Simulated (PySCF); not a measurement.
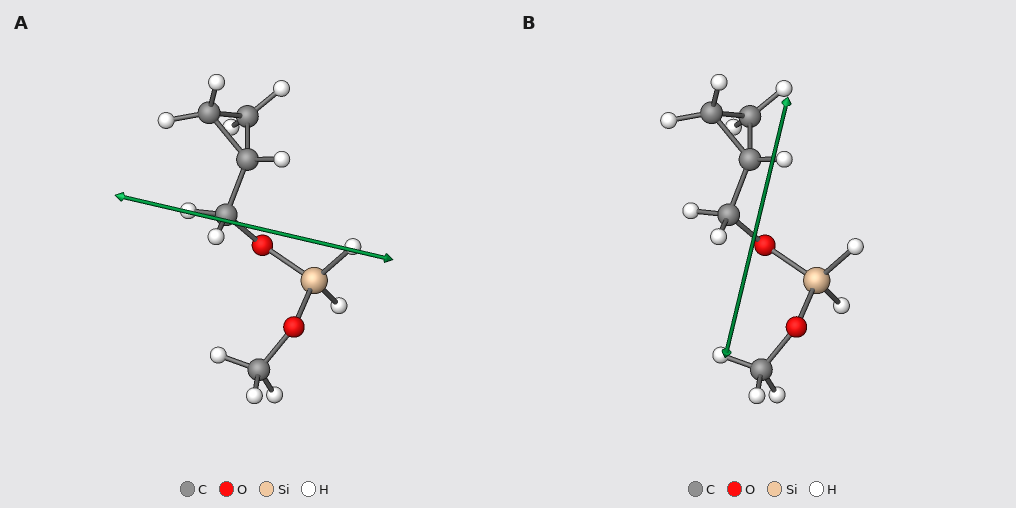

The double arrows show the directions of two transition dipoles from the ground state (lengths mean nothing). Computed geometry: PBE0-D3(BJ)/def2-SVP optimisation. No frequency run is at hand to confirm it as a minimum. Method: TDDFT ωB97X-D/def2-SVPD, vertical, IEF-PCM benzene (non-equilibrium linear response), core orbitals frozen in the response (PySCF 2.14.0).

Question. One belongs to singlet state 3 and one to singlet state 5. Which is which?

Answer. A: state 5, 8.36 eV (148 nm), oscillator strength 0.026, of mixed character, with the largest part HOMO−1 → LUMO+1 (weight 0.47).
B: state 3, 8.09 eV (153 nm), oscillator strength 0.016, of mixed character, with the largest part HOMO−1 → LUMO (weight 0.33).

Time and hardware: the TDDFT wB97X-D/def2-SVPD run behind this (20 atoms in its input) took 77 s of wall time on one thread (processor not recorded).
